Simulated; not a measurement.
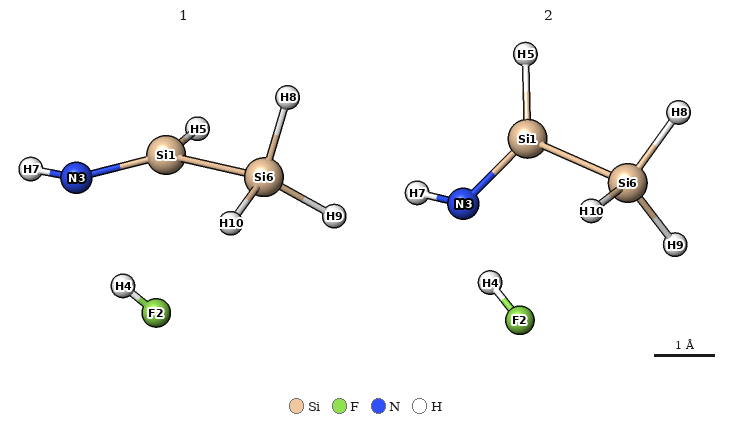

Two geometries of Si2NH6F (started from a transition state, displaced along its imaginary mode), drawn at one scale. One is the start of a relaxation, the other its converged end. The picture is a ball-and-stick view, seen from a free direction.

Theory: RKS PBE0-D4/def2-TZVP. Settings: force threshold 0.005 eV/Å; at most 200 steps.

Question: Which geometry has the lower energy?

Answer: Structure 2 is the relaxed one. The energy falls by 226.9 kJ/mol in 23 accepted moves (24 points after the start). The largest force component goes from 21 to 0.0013 eV/Å. The line search rejected the trial step at point 14 of the run, counted from 0. The largest move after the best rigid fit is that of H5, 1.68 Å. Largest moves by element: H 1.68 Å, F 0.94 Å, N 0.92 Å, Si 0.28 Å. Near-neighbour distances that change, for instance: N3–H4 2.001 → 1.573 Å, F2–H4 0.732 → 0.979 Å, Si1–N3 1.589 → 1.607 Å, Si1–Si6 2.354 → 2.340 Å. Among the angles between lasting bonds that change: H5–Si1–Si6 114.6° → 120.4°, N3–Si1–Si6 119.6° → 116.4°, N3–Si1–H5 125.3° → 123.2°. Among other motions, groups turn about Si1–Si6 by about 75°.

The PBE0-D4/def2-TZVP run behind this (10 atoms in its input) took 51 s on 4 threads (processor not recorded). The program was a development build.
